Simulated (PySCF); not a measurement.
**NMR shielding calculation of C3H7O3S (charge −1)**

System: C3H7O3S, charge −1, SMILES CCCS(=O)(=O)[O-].
Method: GIAO HF/Sadlej pVTZ NMR shielding, non-relativistic, gas phase (PySCF 2.14.0).

The geometry comes from this level: GFN2-xTB. It belongs to a series of runs on one base structure; here: HF/Sadlej pVTZ; aux def2-qzvpp-jkfit. Figures and captions count atoms from 1; the log counts them from 0 in places.

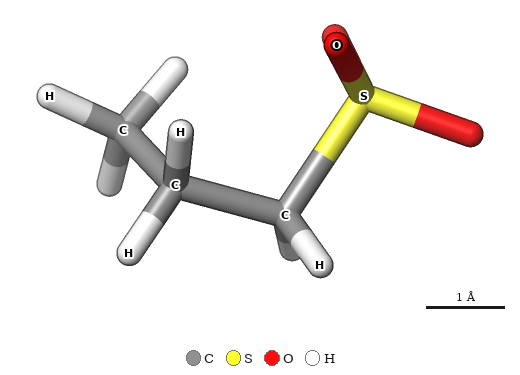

*The structure (stick view, seen at a tilt).*

Bond lengths as drawn: C–C 1.51 to 1.52 Å, C–H 1.09 to 1.10 Å, C–S 1.84 Å and O–S 1.46 Å.

Input
```
{"job": {"kind": "nmr", "xc": "HF", "basis": "Sadlej pVTZ", "pop": false, "scf": {"aux": "def2-qzvpp-jkfit"}}, "charge": -1, "multiplicity": 1}
C      1.479730     0.742608     0.032221
C      0.725721    -0.357589    -0.702724
C     -0.320260    -0.974589     0.192857
S     -1.711725     0.224436     0.343328
O     -2.793152    -0.556318     0.944773
O     -1.233160     1.306982     1.205898
O     -1.990161     0.649753    -1.028059
H      2.107888     0.321179     0.817755
H      0.745228     1.402420     0.488509
H      2.111737     1.312026    -0.648886
H      0.186766     0.079874    -1.546306
H      1.428020    -1.111485    -1.086335
H     -0.771283    -1.865070    -0.234703
H      0.033975    -1.174700     1.199505
```

The first line tells a small driver script what to run in PySCF; the rest is the geometry in Å.

Run on 1 CPU thread, shared host.

Launched with:
```bash
OMP_NUM_THREADS=1 python <driver script> task.json out
```

The program's output
```
final grid: 116600 points
cycle   1  E = -739.6359182901  dE =  2.062e+00  |g| = 1.064e+00  |ddm| = 1.230e+01
cycle   2  E = -739.7757724612  dE = -1.399e-01  |g| = 7.462e-01  |ddm| = 6.371e+00
cycle   3  E = -739.8775221948  dE = -1.017e-01  |g| = 7.107e-02  |ddm| = 2.471e+00
cycle   4  E = -739.8792903999  dE = -1.768e-03  |g| = 1.625e-02  |ddm| = 5.369e-01
cycle   5  E = -739.8793747390  dE = -8.434e-05  |g| = 4.440e-03  |ddm| = 1.017e-01
cycle   6  E = -739.8793832647  dE = -8.526e-06  |g| = 1.483e-03  |ddm| = 3.840e-02
cycle   7  E = -739.8793842970  dE = -1.032e-06  |g| = 6.496e-04  |ddm| = 1.166e-02
cycle   8  E = -739.8793844749  dE = -1.779e-07  |g| = 2.273e-04  |ddm| = 3.552e-03
cycle   9  E = -739.8793845033  dE = -2.839e-08  |g| = 6.165e-05  |ddm| = 1.574e-03
cycle  10  E = -739.8793845055  dE = -2.214e-09  |g| = 1.553e-05  |ddm| = 5.192e-04
cycle  11  E = -739.8793845057  dE = -1.512e-10  |g| = 5.301e-06  |ddm| = 1.138e-04
converged SCF energy = -739.8793845057

GIAO shielding tensors (ppm)
atom      isotropic    diamagn.    paramagn.     s11        s22        s33       span
  0 C      188.714     179.949       8.765    175.411    184.103    206.628     31.218
  1 C      181.405     169.398      12.008    172.622    182.117    189.478     16.856
  2 C      146.849     202.192     -55.343    129.483    137.311    173.753     44.270
  3 S      232.838    1062.378    -829.540    108.585    292.198    297.732    189.147
  4 O      158.480     376.842    -218.362    115.513    153.019    206.907     91.393
  5 O      148.924     383.128    -234.204    123.258    136.924    186.589     63.330
  6 O      171.187     385.470    -214.283    132.779    159.669    221.112     88.332
  7 H       32.242      26.323       5.919     28.623     29.590     38.512      9.890
  8 H       28.424      29.023      -0.599     20.673     28.762     35.836     15.163
  9 H       32.038      20.093      11.946     27.553     29.203     39.359     11.806
 10 H       29.575      29.426       0.149     25.060     29.739     33.928      8.868
 11 H       31.318      23.470       7.847     26.135     29.491     38.327     12.192
 12 H       30.318      29.933       0.385     26.256     29.875     34.821      8.565
 13 H       30.527      34.175      -3.647     27.990     30.054     33.539      5.549
```

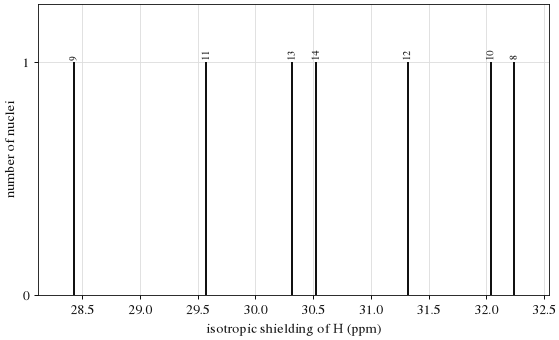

*Isotropic shieldings of the hydrogen nuclei in this fixed geometry, labelled by atom number; shielding grows to the right, so chemical shift grows to the left.*

The least shielded is H9 (28.4 ppm), the most shielded H8 (32.2 ppm).

Results in brief

```json
{"quantity": "outcome", "value": "converged"}
{"quantity": "total energy", "value": "−739.879385 hartree"}
{"quantity": "HOMO", "value": "−6.36 eV"}
{"quantity": "LUMO", "value": "3.30 eV"}
{"quantity": "isotropic shielding, C", "value": "146.8 to 188.7 ppm"}
{"quantity": "isotropic shielding, S", "value": "232.8 ppm"}
{"quantity": "isotropic shielding, O", "value": "148.9 to 171.2 ppm"}
{"quantity": "isotropic shielding, H", "value": "28.4 to 32.2 ppm"}
{"quantity": "wall time", "value": "17 s"}
{"quantity": "peak memory", "value": "0.88 GiB"}
```

Notes

Settings chosen away from the usual ones: HF/Sadlej pVTZ; aux def2-qzvpp-jkfit.

Hardware: one thread of Arm Neoverse V1. The machine was shared with other jobs.
